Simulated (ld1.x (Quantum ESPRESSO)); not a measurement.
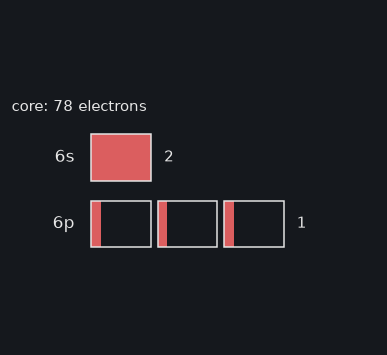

The valence shells of the reference configuration: a box for each of the 2l + 1 orbitals, shaded by the share of the shell that is filled, with the electron count at the right.

**Pseudopotential generation for Bi (part 1 of 2)**

Bismuth (Bi, Z = 83), core [Xe] 4f14 5d10, reference valence 6s2 6p1 (an ion of charge +2), valence charge 5. Computed at this level: TM potential, PBEsol, scalar-relativistic, made with ld1.x (Quantum ESPRESSO) 7.5.

**Key numbers**

- outcome: generated, with a ghost state
- cutoffs needed: 45 Ry and 90 Ry (the cutoffs, on a coarse ladder, from which the occupation-weighted sum of valence levels, in a spherical-Bessel basis at the reference potential, stays within 10 and 1 mRy of its value at 400 Ry); ghost states and empty shells don't enter this sum
- ghost test: ghost states below the valence levels: s at -59.5 eV, d at -24.8 eV (spherical-Bessel basis up to 400 Ry, 20 bohr box)
- largest excitation error: -73 meV (all-electron minus pseudo) for 6s2 6p0, out of 7 test configurations
- clearest signs, in the scattering phases, of states that the all-electron atom lacks: p near −0.5 Ry
- range over which the phases arctan(r u′/u) at the test radius agree within 0.05 rad (a looser test near the poles than one of phase shifts): s: from about -3.7 Ry upwards; p: up to about -1.0 Ry; d: not judged, the stored energies step over a narrow level
- hardware: 1 CPU thread, shared host
- wall time: 2.5 s

**Remarks**

The potential has a bound ghost state, so it can't be used as it stands.

**Input**
```
 &input
   title='Bi', zed=83., rel=1, dft='PBESOL', iswitch=3,
   config='[Xe] 4f14 5d10 6s2 6p1 6d-2',
   nld=3, rlderiv=1.95, eminld=-4.0, emaxld=5.0, deld=0.02
 /
 &inputp
   pseudotype=2, tm=.true., lloc=-1, rcloc=1.80,
   nlcc=.true., new_core_ps=.true., rcore=0.85,
   file_pseudopw='Bi.UPF', file_wfcaegen='ae.wfc', file_wfcncgen='nc.wfc', file_beta='beta', file_chi='chi'
 /
3
6S  1  0   2.00   0.00  1.60  1.60  0.0
6P  2  1   1.00   0.00  1.80  1.80  0.0
6D  3  2  -2.00   0.35  1.40  1.40  0.0
 &test
   configts(1)='6s2 6p1'
 /
```

**Input of the test run**
```
 &input
   title='Bi', zed=83., rel=1, dft='PBESOL', iswitch=2,
   config='[Xe] 4f14 5d10 6s2 6p1 6d-2'
 /
 &test
   file_pseudo='Bi.UPF', nconf=8,
   configts(1)='6s2 6p1',
   configts(2)='6s2 6p3',
   configts(3)='6s2 6p2',
   configts(4)='6s2 6p0',
   configts(5)='6s0 6p5',
   configts(6)='6s2 6p2.5',
   configts(7)='6s1 6p3',
   configts(8)='6s2 6p3.3'
 /
```

Run as:
```bash
ld1.x < Bi.in > Bi.out
```

**The program's output**
```
     Program LD1 v.7.5
     --------------------------- All-electron run ----------------------------

     Bi
     scalar relativistic calculation

     atomic number is 83.00
     dft =PBESOL   lsd =0 sic =0 latt =0  beta=0.20 tr2=1.0E-14
     Exchange-correlation= PBESOL
                           (   1   4  10   8   0   0   0)
     mesh =1283 r(mesh) = 100.09897 a.u. xmin = -7.00 dx = 0.01250
     1 Ry =  13.60569312 eV, c = 137.03599908

     n l     nl                  e(Ry)          e(Ha)          e(eV)
     1 0     1S 1( 2.00)     -6664.5392     -3332.2696    -90675.6754
     2 0     2S 1( 2.00)     -1198.5127      -599.2563    -16306.5956
     2 1     2P 1( 6.00)     -1025.2949      -512.6474    -13949.8471
     3 0     3S 1( 2.00)      -290.2781      -145.1390     -3949.4341
     3 1     3P 1( 6.00)      -240.8077      -120.4039     -3276.3561
     4 0     4S 1( 2.00)       -67.5995       -33.7998      -919.7383
     4 1     4P 1( 6.00)       -51.3939       -25.6969      -699.2496
     3 2     3D 1(10.00)      -191.1697       -95.5848     -2600.9957
     5 0     5S 1( 2.00)       -12.8927        -6.4464      -175.4146
     5 1     5P 1( 6.00)        -8.3365        -4.1682      -113.4235
     4 2     4D 1(10.00)       -32.8928       -16.4464      -447.5287
     4 3     4F 1(14.00)       -12.5160        -6.2580      -170.2883
     5 2     5D 1(10.00)        -3.2743        -1.6371       -44.5487
     6 0     6S 1( 2.00)        -2.2642        -1.1321       -30.8065
     6 1     6P 1( 1.00)        -1.4135        -0.7067       -19.2314

     final scf error:  4.1E-15 reached in  20 iterations

     Etot =  -43048.434196 Ry,  -21524.217098 Ha, -585703.785098 eV

     Ekin =   48845.415522 Ry,   24422.707761 Ha,  664575.734062 eV
     Encl = -107534.951148 Ry,  -53767.475574 Ha,-1463087.545316 eV
     Eh   =   16417.854704 Ry,    8208.927352 Ha,  223376.292836 eV
     Exc  =    -776.753274 Ry,    -388.376637 Ha,  -10568.266680 eV

     normalization and overlap integrals

     s(1S/1S) =  1.000000  <r> =   0.0158  <r2> =    0.0003  r(max) =   0.0096
     s(2S/2S) =  1.000000  <r> =   0.0665  <r2> =    0.0052  r(max) =   0.0561
     s(2P/2P) =  1.000000  <r> =   0.0606  <r2> =    0.0045  r(max) =   0.0471
     s(3S/3S) =  1.000000  <r> =   0.1716  <r2> =    0.0337  r(max) =   0.1582
     s(3P/3P) =  1.000000  <r> =   0.1738  <r2> =    0.0350  r(max) =   0.1582
     s(4S/4S) =  1.000000  <r> =   0.3771  <r2> =    0.1604  r(max) =   0.3565
     s(4P/4P) =  1.000000  <r> =   0.4027  <r2> =    0.1842  r(max) =   0.3748
     s(3D/3D) =  1.000000  <r> =   0.1575  <r2> =    0.0290  r(max) =   0.1295
     s(5S/5S) =  1.000000  <r> =   0.8305  <r2> =    0.7724  r(max) =   0.7739
     s(5P/5P) =  1.000000  <r> =   0.9477  <r2> =    1.0121  r(max) =   0.8553
     s(4D/4D) =  1.000000  <r> =   0.4226  <r2> =    0.2060  r(max) =   0.3795
     s(4F/4F) =  1.000000  <r> =   0.4410  <r2> =    0.2322  r(max) =   0.3434
     s(5D/5D) =  1.000000  <r> =   1.2264  <r2> =    1.7357  r(max) =   1.0316
     s(6S/6S) =  1.000000  <r> =   2.0638  <r2> =    4.7732  r(max) =   1.8334
     s(6P/6P) =  1.000000  <r> =   2.6076  <r2> =    7.6522  r(max) =   2.2675

     ------------------------ End of All-electron run ------------------------

     --------------------- Generating NC pseudopotential ---------------------

      Generating local potential from pseudized AE potential:
      Matching radius rcloc =   1.8000

      Local pseudo, rcloc= 1.788 Estimated cut-off energy=     7.46 Ry

      Computing core charge for nlcc:

       r > 0.86 : true rho core
      Core charge pseudized with two Bessel functions
      Integrated core pseudo-charge :  28.99

      Wfc   6S  rcut= 1.618  Using Troullier-Martins method

      Wfc   6P  rcut= 1.788  Using Troullier-Martins method

      Wfc   6D  rcut= 1.393  Using Troullier-Martins method

     ------------------- End of pseudopotential generation -------------------

     --------------------------- All-electron run ----------------------------

     Bi
     scalar relativistic calculation

     atomic number is 83.00
     dft =PBESOL   lsd =0 sic =0 latt =0  beta=0.20 tr2=1.0E-14
     Exchange-correlation= PBESOL
                           (   1   4  10   8   0   0   0)
     mesh =1283 r(mesh) = 100.09897 a.u. xmin = -7.00 dx = 0.01250
     1 Ry =  13.60569312 eV, c = 137.03599908

     n l     nl                  e(Ry)          e(Ha)          e(eV)
     1 0     1S 1( 2.00)     -6664.5392     -3332.2696    -90675.6754
     2 0     2S 1( 2.00)     -1198.5127      -599.2563    -16306.5956
     2 1     2P 1( 6.00)     -1025.2949      -512.6474    -13949.8471
     3 0     3S 1( 2.00)      -290.2781      -145.1390     -3949.4341
     3 1     3P 1( 6.00)      -240.8077      -120.4039     -3276.3561
     4 0     4S 1( 2.00)       -67.5995       -33.7998      -919.7383
     4 1     4P 1( 6.00)       -51.3939       -25.6969      -699.2496
     3 2     3D 1(10.00)      -191.1697       -95.5848     -2600.9957
     5 0     5S 1( 2.00)       -12.8927        -6.4464      -175.4146
     5 1     5P 1( 6.00)        -8.3365        -4.1682      -113.4235
     4 2     4D 1(10.00)       -32.8928       -16.4464      -447.5287
     4 3     4F 1(14.00)       -12.5160        -6.2580      -170.2883
     5 2     5D 1(10.00)        -3.2743        -1.6371       -44.5487
     6 0     6S 1( 2.00)        -2.2642        -1.1321       -30.8065
     6 1     6P 1( 1.00)        -1.4135        -0.7067       -19.2314

     final scf error:  4.1E-15 reached in  20 iterations

     Etot =  -43048.434196 Ry,  -21524.217098 Ha, -585703.785098 eV

     Ekin =   48845.415522 Ry,   24422.707761 Ha,  664575.734062 eV
     Encl = -107534.951148 Ry,  -53767.475574 Ha,-1463087.545316 eV
     Eh   =   16417.854704 Ry,    8208.927352 Ha,  223376.292836 eV
     Exc  =    -776.753274 Ry,    -388.376637 Ha,  -10568.266680 eV

     normalization and overlap integrals

     s(1S/1S) =  1.000000  <r> =   0.0158  <r2> =    0.0003  r(max) =   0.0096
     s(2S/2S) =  1.000000  <r> =   0.0665  <r2> =    0.0052  r(max) =   0.0561
     s(2P/2P) =  1.000000  <r> =   0.0606  <r2> =    0.0045  r(max) =   0.0471
     s(3S/3S) =  1.000000  <r> =   0.1716  <r2> =    0.0337  r(max) =   0.1582
     s(3P/3P) =  1.000000  <r> =   0.1738  <r2> =    0.0350  r(max) =   0.1582
     s(4S/4S) =  1.000000  <r> =   0.3771  <r2> =    0.1604  r(max) =   0.3565
     s(4P/4P) =  1.000000  <r> =   0.4027  <r2> =    0.1842  r(max) =   0.3748
     s(3D/3D) =  1.000000  <r> =   0.1575  <r2> =    0.0290  r(max) =   0.1295
     s(5S/5S) =  1.000000  <r> =   0.8305  <r2> =    0.7724  r(max) =   0.7739
     s(5P/5P) =  1.000000  <r> =   0.9477  <r2> =    1.0121  r(max) =   0.8553
     s(4D/4D) =  1.000000  <r> =   0.4226  <r2> =    0.2060  r(max) =   0.3795
     s(4F/4F) =  1.000000  <r> =   0.4410  <r2> =    0.2322  r(max) =   0.3434
     s(5D/5D) =  1.000000  <r> =   1.2264  <r2> =    1.7357  r(max) =   1.0316
     s(6S/6S) =  1.000000  <r> =   2.0638  <r2> =    4.7732  r(max) =   1.8334
     s(6P/6P) =  1.000000  <r> =   2.6076  <r2> =    7.6522  r(max) =   2.2675

     ------------------------ End of All-electron run ------------------------

     Computing logarithmic derivative in   1.93950
     Computing logarithmic derivative in   1.93950
     Computing the partial wave expansion
     R is outside the sphere for l=    0 j= 0.00
     R is outside the sphere for l=    1 j= 0.00
     R is outside the sphere for l=    2 j= 0.00

     ---------------------- Testing the pseudopotential ----------------------

     Bi
     scalar relativistic calculation

     atomic number is 83.00   valence charge is  5.00
     dft =PBESOL   lsd =0 sic =0 latt =0  beta=0.20 tr2=1.0E-14
     mesh =1283 r(mesh) = 100.09897 xmin = -7.00 dx = 0.01250

     n l     nl             e AE (Ry)        e PS (Ry)    De AE-PS (Ry)
     1 0     6S   1( 2.00)       -2.26423       -2.26423        0.00000
     2 1     6P   1( 1.00)       -1.41348       -1.41347       -0.00001

     eps = 1.3E-17  iter =  4

     Etot =  -43048.434196 Ry,  -21524.217098 Ha, -585703.785098 eV
     Etotps =   -76.867148 Ry,     -38.433574 Ha,   -1045.830825 eV

     Ekin =       2.341857 Ry,       1.170929 Ha,      31.862590 eV
     Encl =     -15.654088 Ry,      -7.827044 Ha,    -212.984721 eV
     Ehrt =       3.599689 Ry,       1.799845 Ha,      48.976269 eV
     Ecxc =     -70.187619 Ry,     -35.093810 Ha,    -954.951209 eV
     (Ecc =     -67.543997 Ry,     -33.771998 Ha,    -918.982892 eV)
     Epseu=       3.033013 Ry,       1.516507 Ha,      41.266245 eV

     ---------------------- End of pseudopotential test ----------------------
```

**Output of the test run (extracts)**
```
     ---------------------- Testing the pseudopotential ----------------------

     Bi
     scalar relativistic calculation

     atomic number is 83.00   valence charge is  5.00
     dft =PBESOL   lsd =0 sic =0 latt =0  beta=0.20 tr2=1.0E-14
     mesh =1283 r(mesh) = 100.09897 xmin = -7.00 dx = 0.01250

     n l     nl             e AE (Ry)        e PS (Ry)    De AE-PS (Ry)
     1 0     6S   1( 2.00)       -2.26423       -2.26423        0.00000
     2 1     6P   1( 1.00)       -1.41348       -1.41347       -0.00001

     eps = 2.5E-15  iter =  3

     Etot =  -43048.434196 Ry,  -21524.217098 Ha, -585703.785100 eV
     Etotps =   -76.867147 Ry,     -38.433574 Ha,   -1045.830819 eV

     Ekin =       2.341858 Ry,       1.170929 Ha,      31.862597 eV
     Encl =     -15.654088 Ry,      -7.827044 Ha,    -212.984722 eV
     Ehrt =       3.599689 Ry,       1.799845 Ha,      48.976269 eV
     Ecxc =     -70.187619 Ry,     -35.093810 Ha,    -954.951209 eV
     (Ecc =     -67.543997 Ry,     -33.771998 Ha,    -918.982892 eV)
     Epseu=       3.033013 Ry,       1.516507 Ha,      41.266246 eV

     ---------------------- End of pseudopotential test ----------------------

     ---------------------- Testing the pseudopotential ----------------------

     Bi
     scalar relativistic calculation

     atomic number is 83.00   valence charge is  5.00
     dft =PBESOL   lsd =0 sic =0 latt =0  beta=0.20 tr2=1.0E-14
     mesh =1283 r(mesh) = 100.09897 xmin = -7.00 dx = 0.01250

     n l     nl             e AE (Ry)        e PS (Ry)    De AE-PS (Ry)
     1 0     6S   1( 2.00)       -1.06829       -1.06480       -0.00348
     2 1     6P   1( 3.00)       -0.33788       -0.33843        0.00055

     eps = 4.7E-15  iter =  9

     Etot =  -43050.142242 Ry,  -21525.071121 Ha, -585727.024246 eV
     Etotps =   -78.574967 Ry,     -39.287484 Ha,   -1069.066891 eV
     dEtot_ae =      -1.708046 Ry
     dEtot_ps =      -1.707820 Ry,   Delta E=      -0.000226 Ry

     Ekin =       3.222683 Ry,       1.611341 Ha,      43.846833 eV
     Encl =     -22.236310 Ry,     -11.118155 Ha,    -302.540410 eV
     Ehrt =       8.364001 Ry,       4.182001 Ha,     113.798035 eV
     Ecxc =     -71.180411 Ry,     -35.590206 Ha,    -968.458830 eV
     (Ecc =     -67.543997 Ry,     -33.771998 Ha,    -918.982892 eV)
     Epseu=       3.255070 Ry,       1.627535 Ha,      44.287480 eV

     ---------------------- End of pseudopotential test ----------------------

     ---------------------- Testing the pseudopotential ----------------------

     Bi
     scalar relativistic calculation

     atomic number is 83.00   valence charge is  5.00
     dft =PBESOL   lsd =0 sic =0 latt =0  beta=0.20 tr2=1.0E-14
     mesh =1283 r(mesh) = 100.09897 xmin = -7.00 dx = 0.01250

     n l     nl             e AE (Ry)        e PS (Ry)    De AE-PS (Ry)
     1 0     6S   1( 2.00)       -1.63122       -1.62771       -0.00351
     2 1     6P   1( 2.00)       -0.84393       -0.84306       -0.00087

     eps = 4.6E-15  iter =  9

     Etot =  -43049.558003 Ry,  -21524.779002 Ha, -585719.075275 eV
     Etotps =   -77.990648 Ry,     -38.995324 Ha,   -1061.116819 eV
     dEtot_ae =      -1.123807 Ry
     dEtot_ps =      -1.123500 Ry,   Delta E=      -0.000307 Ry

     Ekin =       2.891818 Ry,       1.445909 Ha,      39.345192 eV
     Encl =     -19.226031 Ry,      -9.613015 Ha,    -261.583475 eV
     Ehrt =       5.854539 Ry,       2.927269 Ha,      79.655060 eV
     Ecxc =     -70.730546 Ry,     -35.365273 Ha,    -962.338107 eV
     (Ecc =     -67.543997 Ry,     -33.771998 Ha,    -918.982892 eV)
     Epseu=       3.219572 Ry,       1.609786 Ha,      43.804511 eV

     ---------------------- End of pseudopotential test ----------------------
```

(Continued in part 2.)
